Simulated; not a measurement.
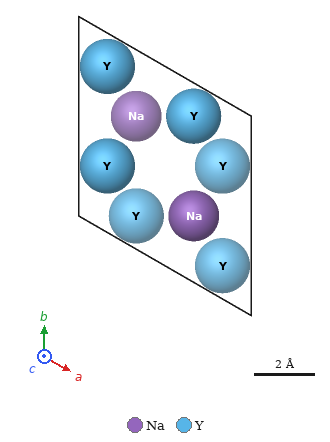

The structure as given in the input (spheres-only view of the cell of the calculation, along the c axis).

## Run report: NaY3, single-point calculation

The run: single-point calculation of NaY3 (8 atoms in the cell). Method and program: DFT PBE, scalar-relativistic, plane waves, PAW, no spin polarisation.

The structure was made by swapping elements on the sites of another compound; it need not be a known phase. It belongs to a series of runs on one base structure; here: Ni3Sn (D0_19) type (P6_3/mmc, No. 194).

The input:
```yaml
crystal:
  lattice:
    - [6.6520241179, 0.0, 0.0]
    - [-3.326012059, 5.7608218727, 0.0]
    - [0.0, 0.0, 5.3392757108]
  atoms:
    - { symbol: Na, position: [0.3333333333, 0.6666666667, 0.25] }
    - { symbol: Na, position: [0.6666666667, 0.3333333333, 0.75] }
    - { symbol: "Y", position: [0.833, 0.666, 0.25] }
    - { symbol: "Y", position: [0.167, 0.833, 0.75] }
    - { symbol: "Y", position: [0.334, 0.167, 0.25] }
    - { symbol: "Y", position: [0.167, 0.334, 0.75] }
    - { symbol: "Y", position: [0.833, 0.167, 0.25] }
    - { symbol: "Y", position: [0.666, 0.833, 0.75] }
basis:
  ecutwfc: 420
kpoints:
  mp_grid: { grid: [3, 3, 4] }
hamiltonian:
  xc: pbe
scf:
  occupations: { method: gaussian, width: 0.1 }
  lower_state_search: "off"
output:
  forces: true
  stress: true
  eigenvalues: true
```

Run on 1 thread of AMD EPYC (Zen 3), 192 GiB of memory available, shared host.

Run as:
```bash
dft run input.yaml --threads 1 --pin off --max-ram 2560MiB --backend cpu --events-out ev --progress --plain --runs-dir out
```

What the program printed:
```
Engine: dft, x86_64-unknown-linux-gnu
Pseudopotentials: kind: paw
Pseudopotential: Na, paw, valence charge 9, recommended cutoff 420 eV (normal), Na.paw
Pseudopotential: Y, paw, valence charge 11, recommended cutoff 420 eV (normal), Y.paw
Functional definition: PBE
  parameter kappa = 0.804
  parameter beta = 0.06672455060314922
  exchange = pbe_x(kappa = kappa, mu = beta*pi^2/3)
  correlation = pbe_c(beta = beta)
Crystal: 8 atoms, lattice volume = 204.607 Å³
Basis set: ecut = 420 eV, 3977 PW (Γ), exchange–correlation on 90×90×72 points (8 copies of the dense FFT grid, shifted against one another)
Bands: 51, of which v1, the nominal top of the filled ones, is band 42 counted from 1 (41 counted from 0)
Symmetry: 24 space group operations
Space group: P63/mmc (ITA 194), of the structure as read, at distance tolerance 5.9e-5 Å
k-points: 9 of 36
Non-local potential: Na, projectors of the file, l = 0: 3, l = 1: 2, l = 2: 1
Non-local potential: Y, projectors of the file, l = 0: 3, l = 1: 2, l = 2: 2, l = 3: 1
PAW form: soft (Blöchl's): semilocal exchange-correlation on the pseudo side does not see the compensation charge
PAW one-centre angular grid: Na, 110 points (default); XC on 64 Gauss nodes
PAW one-centre angular grid: Y, 590 points (default); XC on 64 Gauss nodes
Initial density: superposition of atomic densities (neutral atoms: chi_scale 0, normalization atom), corrected by the library's trained network
Initial wavefunctions: pseudopotential atomic-orbital guess
Functional: x = pbe(κ = 0.804, μ = 0.2195149727645171), c = pbe(β = 0.06672455060314922)
SCF iter   1: F=—  HF=-26060.840472 eV  |F-HF|=—  |Δ(HF+E_count)|=         —  Δρ=4.23e-3  dr2=4.42e-2  ethr=1.77e-3  ⟨swp⟩=7.0  Hψ=1890  notcnv=0
preconditioner: auto → Kerker (q_TF=auto, 2.352 Å⁻¹)  [metal: Δε(μ)=0.033 eV  Ē_g=2.199 eV  σ=0.100 eV  W_gap=0.18  n_scr=44 (ndim 8)  ℏωp=11.6 eV  f_vac=0.000  D(μ)=11.72/eV (n_scr^D=130)]
SCF iter   2: F=—  HF=-26060.836000 eV  |F-HF|=—  |Δ(HF+E_count)|=   4.47e-3  Δρ=2.65e-3  dr2=1.97e-2  ethr=5.26e-5  ⟨swp⟩=1.0  Hψ=531  notcnv=0  defer=1
SCF iter   3: F=—  HF=-26060.833309 eV  |F-HF|=—  |Δ(HF+E_count)|=   2.69e-3  Δρ=4.74e-4  dr2=6.83e-4  ethr=2.35e-5  ⟨swp⟩=2.0  Hψ=520  notcnv=0  defer=1
SCF iter   4: F=—  HF=-26060.833122 eV  |F-HF|=—  |Δ(HF+E_count)|=   1.88e-4  Δρ=2.06e-4  dr2=1.78e-4  ethr=8.13e-7  ⟨swp⟩=2.0  Hψ=766  notcnv=0  defer=1
SCF iter   5: F=—  HF=-26060.833078 eV  |F-HF|=—  |Δ(HF+E_count)|=   4.41e-5  Δρ=6.22e-5  dr2=1.89e-5  ethr=2.11e-7  ⟨swp⟩=2.1  Hψ=532  notcnv=0  defer=1
SCF iter   6: F=—  HF=-26060.833063 eV  |F-HF|=—  |Δ(HF+E_count)|=   1.42e-5  Δρ=1.94e-5  dr2=1.37e-6  ethr=2.25e-8  ⟨swp⟩=2.3  Hψ=805  notcnv=0  defer=1
SCF iter   7: F=-26060.833063 eV  HF=-26060.833063 eV  |F-HF|=1.89e-8  |Δ(HF+E_count)|=   2.84e-7  Δρ=4.40e-6  dr2=5.52e-8  ethr=1.19e-10  ⟨swp⟩=9.0  Hψ=2083  notcnv=0
SCF 1 converged in 7 iterations: F = -26060.833063 eV  dr2 = 5.52e-8
  greatest PAW one-centre occupation: 1.000 electrons in one spin orbital (limit 2), on the Na atom at site 1 (counted from 0), in its partial waves of l = 0
```

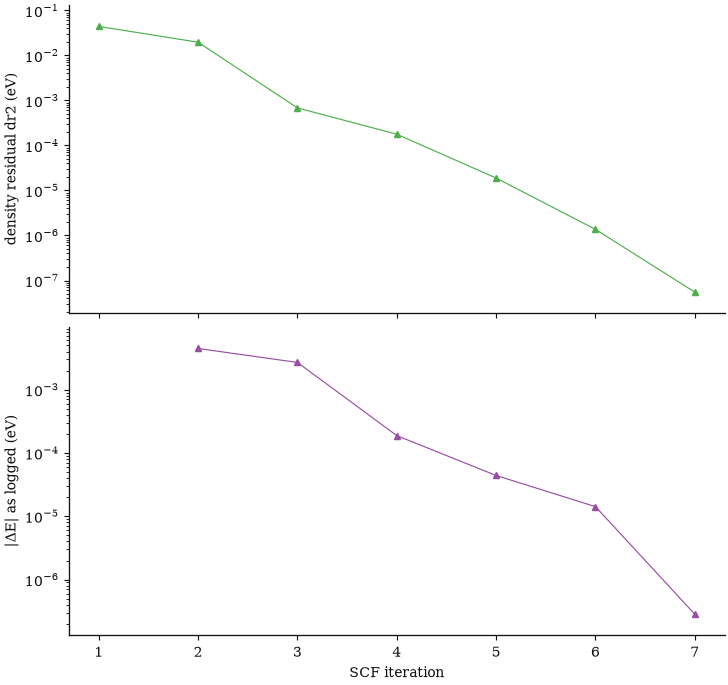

Convergence of the self-consistent field: density residual dr2 and size of the energy change against the SCF iteration. The residual falls at every step.

```
SCF converged after 7 iterations
Free energy (F): -26060.833063 eV
Harris-Foulkes:  -26060.833063 eV  (|F-HF|=1.89e-8)
Internal energy: -26060.770366 eV  (E = F + TS)
E sigma→0 (E₀):  -26060.801714 eV
Entropy (-TS):   -0.062697 eV (-7.837 meV/atom)
Fermi energy:    10.302860 eV
--- Per-component energies (eV) ---
  E_band       = -966.189971
  E_kinetic    = 2094.581996
  E_local      = -5792.325593  (includes V_loc(G=0)·N_el)
  E_nonlocal   = 537.689899
  E_hartree    = 1948.884833
  E_xc         = -1124.281122
  E_vxc        = -1303.425518  (∫ρ·V_xc dr)
  E_paw        = -17479.862639  (= ΣΔE_a)
  E_vpaw       = -400.486277  (= ΣTr[D̂ρ^β])
  E_aug_tail   = -0.000027  (compensation charges beyond the density's cutoff)
  E_ewald      = -6245.457712
  E_smearing   = -0.062697  (= −TS)
  E_closure    = -0.000000  (closes the sum)
  Σ components = -26060.833063   (vs F -26060.833063, Δ=0.00e0)
--- Forces (eV/Å), atoms counted from 1 ---
  atom   1  Na    -0.00000000     0.00000000    -0.00000000
  atom   2  Na     0.00000000    -0.00000000     0.00000000
  atom   3  Y      0.00000000    -0.03646586    -0.00000000
  atom   4  Y      0.03158036    -0.01823293     0.00000000
  atom   5  Y      0.03158036     0.01823293    -0.00000000
  atom   6  Y     -0.00000000     0.03646586     0.00000000
  atom   7  Y     -0.03158036     0.01823293    -0.00000000
  atom   8  Y     -0.03158036    -0.01823293     0.00000000
  max |Σ_I F_I| component: 6.94e-18 eV/Å
--- Stress (GPa, compression-positive) ---
       10.735824       0.000000       0.000000
       -0.000000      10.735824      -0.000000
        0.000000      -0.000000      10.726063
  P = ⅓ Tr σ = 10.7326 GPa (107.326 kbar)
--- Band table (eV; the first three rows and the last of 9) ---
  k-point 0: bands = ["-41.2825", "-41.2824", "-32.1607", "-32.0458", "-32.0458", "-32.0355", "-31.9850", "-31.9850", "-13.2726", "-13.2546", "-13.2546", "-13.2495", "-13.2392", "-13.2392", "-12.7120", "-12.5781", "-12.4987", "-12.3294", "-12.3294", "-12.2945", "-12.2945", "-12.2911", "-12.2911", "-12.0546", "-11.9049", "-11.9049", "-11.8065", "-11.8065", "-11.7820", "-11.7820", "-11.7797", "-11.7707", "5.4929", "8.4179", "8.7200", "8.7649", "8.8007", "9.0046", "9.0046", "9.4361", "9.4361", "10.1073", "10.1073", "10.4733", "10.4733", "11.1883", "11.5000", "11.6292", "11.8405", "11.8405", "11.8664"]
  k-point 1: bands = ["-41.2824", "-41.2824", "-32.1426", "-32.0540", "-32.0369", "-32.0369", "-31.9939", "-31.9939", "-13.2626", "-13.2575", "-13.2575", "-13.2563", "-13.2445", "-13.2445", "-12.6870", "-12.6333", "-12.4580", "-12.4580", "-12.3713", "-12.3713", "-12.3698", "-12.0886", "-12.0886", "-12.0142", "-11.8932", "-11.8915", "-11.8915", "-11.8135", "-11.8086", "-11.8086", "-11.7741", "-11.7741", "5.9476", "8.0343", "8.2620", "8.6044", "8.9244", "8.9244", "9.4712", "9.4712", "9.7506", "10.2048", "10.2048", "10.5241", "10.5241", "10.5390", "11.2650", "12.1330", "12.1330", "12.3046", "12.3139"]
  k-point 2: bands = ["-41.2824", "-41.2824", "-32.0986", "-32.0986", "-32.0154", "-32.0154", "-32.0154", "-32.0154", "-13.2592", "-13.2592", "-13.2552", "-13.2552", "-13.2552", "-13.2552", "-12.6546", "-12.6546", "-12.4699", "-12.4699", "-12.4699", "-12.4699", "-12.1429", "-12.1429", "-11.9201", "-11.9201", "-11.9201", "-11.9201", "-11.9150", "-11.9150", "-11.7981", "-11.7981", "-11.7981", "-11.7981", "7.0933", "7.0933", "8.1542", "8.1542", "9.1052", "9.1052", "9.1052", "9.1052", "10.4310", "10.4310", "10.5883", "10.5883", "10.5883", "10.5883", "11.6270", "11.6270", "12.2555", "12.2555", "12.2555"]
  k-point 8: bands = ["-41.2824", "-41.2824", "-32.0583", "-32.0583", "-32.0562", "-32.0562", "-32.0154", "-32.0154", "-13.2545", "-13.2545", "-13.2400", "-13.2400", "-13.2384", "-13.2384", "-12.4610", "-12.4610", "-12.4243", "-12.4243", "-12.4098", "-12.4098", "-12.1663", "-12.1663", "-12.0954", "-12.0954", "-11.9751", "-11.9751", "-11.9659", "-11.9659", "-11.8446", "-11.8446", "-11.8247", "-11.8247", "8.2341", "8.2341", "8.5218", "8.5218", "8.6599", "8.6599", "9.8163", "9.8163", "10.2835", "10.2835", "10.4348", "10.4348", "10.8297", "10.8297", "10.8641", "10.8641", "11.5761", "11.5761", "12.0243"]
```

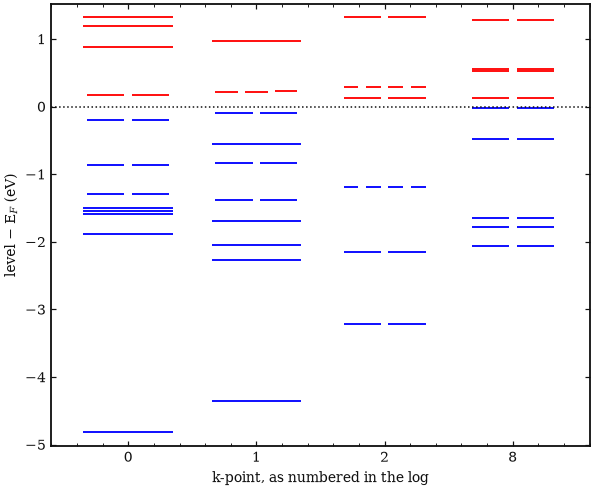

Kohn–Sham levels near the Fermi level (dotted) at the few k-points that the log prints; levels within 0.02 eV of each other stand side by side. The system is metallic on the full mesh.

Summary:

| quantity | value |
| --- | --- |
| outcome | converged |
| space group (tolerance 0.01 Å) | P6₃/mmc (194) |
| electrons treated | 84 |
| free energy | −26060.8331 eV |
| Fermi energy | 10.303 eV |
| gap on the k-point mesh | none (metallic) |
| pressure | 10.73 GPa |
| largest force (length of the vector) | 0.036 eV/Å |
| wall time | 6.3 s |
| peak memory | 0.49 GiB |

Notes:

The cell is under a pressure of 10.7 GPa at this level, so it is not at its equilibrium volume.
